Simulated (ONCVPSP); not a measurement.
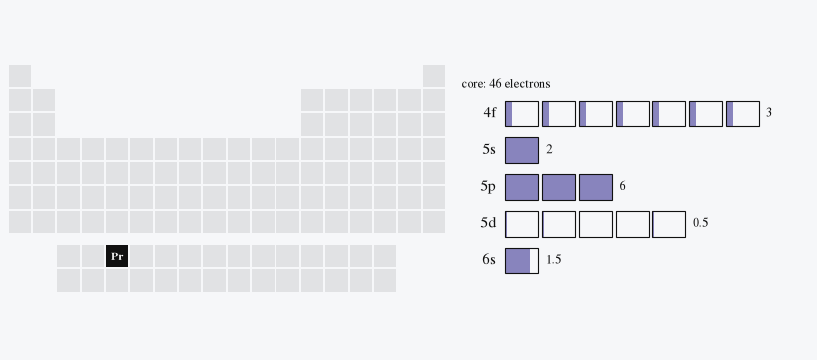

*Left, the place of praseodymium in the periodic table; right, the valence shells of the reference configuration: a box for each of the 2l + 1 orbitals, shaded by the share of the shell that is filled, with the electron count at the right.*

## Pseudopotential generation, with input and output: Pr

- system: praseodymium (Pr, Z = 59), core [Kr] 4d10, reference valence 4f3 5s2 5p6 5d0.5 6s1.5, valence charge 13.
- method: ONCV potential, PW91, scalar-relativistic, made with ONCVPSP 4.0.1

## The input
```
# ATOM AND REFERENCE CONFIGURATION
# atsym  z   nc   nv     iexc    psfile
  Pr 59.00    9    5  -109134      upf
#
#   n    l    f
    1    0    2.00
    2    0    2.00
    2    1    6.00
    3    0    2.00
    3    1    6.00
    3    2   10.00
    4    0    2.00
    4    1    6.00
    4    2   10.00
    4    3    3.00
    5    0    2.00
    5    1    6.00
    5    2    0.50
    6    0    1.50
#
# PSEUDOPOTENTIAL AND OPTIMIZATION
# lmax
    3
#
#   l,   rc,      ep,       ncon, nbas, qcut
    0    2.05    0.00    4    8    6.60
    1    2.80    0.00    4    7    5.70
    2    4.00    0.00    3    7    3.10
    3    1.80    0.00    5   10    9.00
#
# LOCAL POTENTIAL
# lloc, lpopt,  rc(5),   dvloc0
    4    3    1.20    4.00
#
# VANDERBILT-KLEINMAN-BYLANDER PROJECTORs
# l, nproj, debl
    0    3    0.30
    1    2    2.60
    2    2    1.60
    3    2    4.00
#
# MODEL CORE CHARGE
# icmod, fcfact, rcfact
    1    0.30    0.00
#
# LOG DERIVATIVE ANALYSIS
# epsh1, epsh2, depsh
   -3.00    5.00    0.02
#
# OUTPUT GRID
# rlmax, drl
    6.00    0.01
#
# TEST CONFIGURATIONS
# ncnf
    4
# nvcnf
#   n    l    f
    5
    4    3    3.00
    5    0    2.00
    5    1    6.00
    5    2    0.00
    6    0    2.00
#
    5
    4    3    3.00
    5    0    2.00
    5    1    6.00
    5    2    0.00
    6    0    1.00
#
    5
    4    3    3.00
    5    0    2.00
    5    1    6.00
    5    2    0.00
    6    0    0.00
#
    5
    4    3    3.00
    5    0    2.00
    5    1    6.00
    5    2    1.00
    6    0    0.00
#
```

Command:
```bash
oncvpsp.x < Pr.dat > Pr.out
```

## Output (extracts)
```
ONCVPSP  (Optimized Norm-Conservinng Vanderbilt PSeudopotential)
scalar-relativistic version 4.0.1

. Perdew, J. A. Chevary, S. H. Vosko, K. A. Jackson, M. R. Pederson, D. J. Singh, and C. Fiolhais,  Phys. Rev. B 46, 6671 (1992)
LXC   Correlation
LXC     Perdew & Wang 91 (GGA)
LXC     [1] J. P. Perdew. In P. Ziesche and H. Eschrig, editors, Proceedings of the 75. WE-Heraeus-Seminar and 21st Annual International Symposium on Electronic Structure of Solids, 11. Berlin, 1991. Akademie Verlag.
LXC     [2] J. P. Perdew, J. A. Chevary, S. H. Vosko, K. A. Jackson, M. R. Pederson, D. J. Singh, and C. Fiolhais,  Phys. Rev. B 46, 6671 (1992)

sratom123: lschfb convergence ERROR n,l,iter=   4   3   4
```

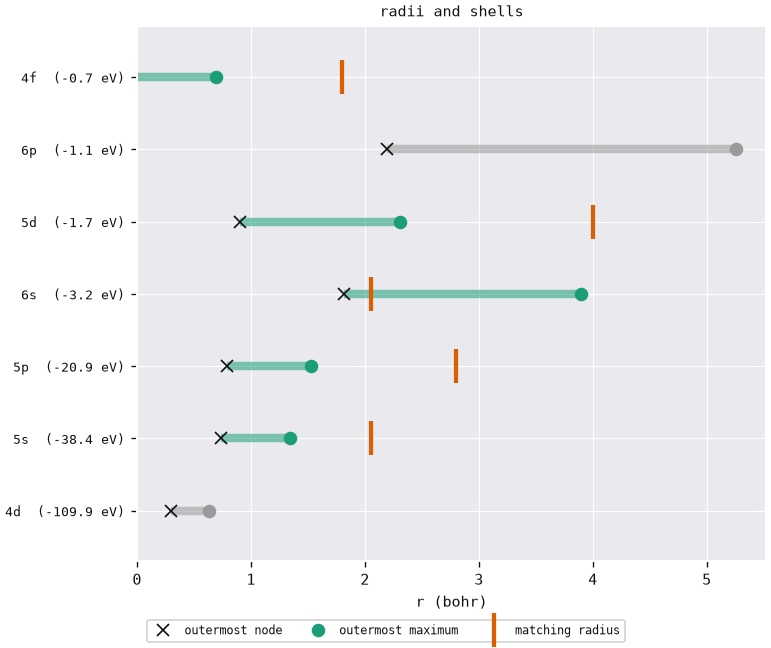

*Outer shells of the all-electron reference atom: each bar runs from the outermost node (or the nucleus) to the outermost maximum of u(r); the tick is the radius chosen for the pseudo-wave. Shells without a tick have no pseudo-wave of their own. Levels, nodes and maxima are from ld1.x, scalar-relativistic.*

- Radii against the shells: 5s: 2.05 bohr, outside the maximum; 5p: 2.80 bohr, outside the maximum; 6s: 2.05 bohr, between node and maximum; 5d: 4.00 bohr, outside the maximum; 4f: 1.80 bohr, outside the maximum.

## Outcome

| quantity | value |
| --- | --- |
| outcome | refused by the program |
| hardware | 1 CPU thread, shared host |

## Diagnosis

The generator stopped with the message “sratom123: lschfb convergence ERROR n,l,iter= 4 3 4”. In words: the all-electron bound-state solver failed for one shell.

Timing: the ONCVPSP run behind this lasted 0.04 s of wall time on one thread (processor not recorded).
